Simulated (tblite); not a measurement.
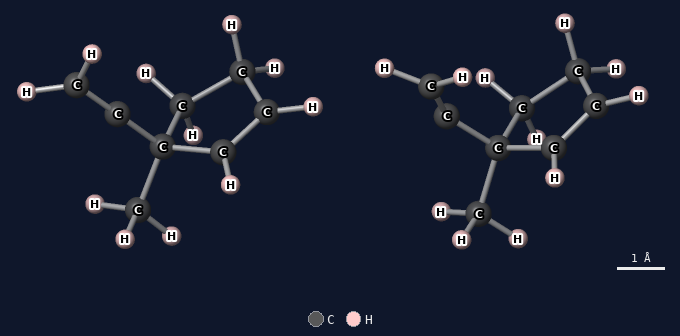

Two geometries of C₈H₁₁ (multiplicity 2), drawn at one scale. One is the start of a relaxation, the other its converged end. A ball-and-stick model, seen at a tilt.

Method: GFN2-xTB geometry optimisation, gas phase (tblite 0.8.0). 

### Which geometry has the lower energy?

The right one is the relaxed one. Over 97 geometry steps the energy falls by 6.16 kcal/mol. The largest move after the best rigid fit is that of an H atom, 0.82 Å. Largest moves by element: H 0.82 Å, C 0.36 Å. Among the contacts that change: C–H 1.116 → 1.088 Å, C–C 1.316 → 1.293 Å, C–C 1.341 → 1.323 Å, C–H 1.076 → 1.092 Å. Among the angles between lasting bonds that change: C–C–C 179.6° → 144.3°, H–C–H 119.1° → 113.8°, C–C–H 120.1° → 124.7°.

Timing: the GFN2-xTB geometry optimisation behind this (19 atoms in its input) took 0.61 s of wall time on one thread of Arm Neoverse V1, with a peak memory of 0.17 GiB. The host was shared with other jobs.
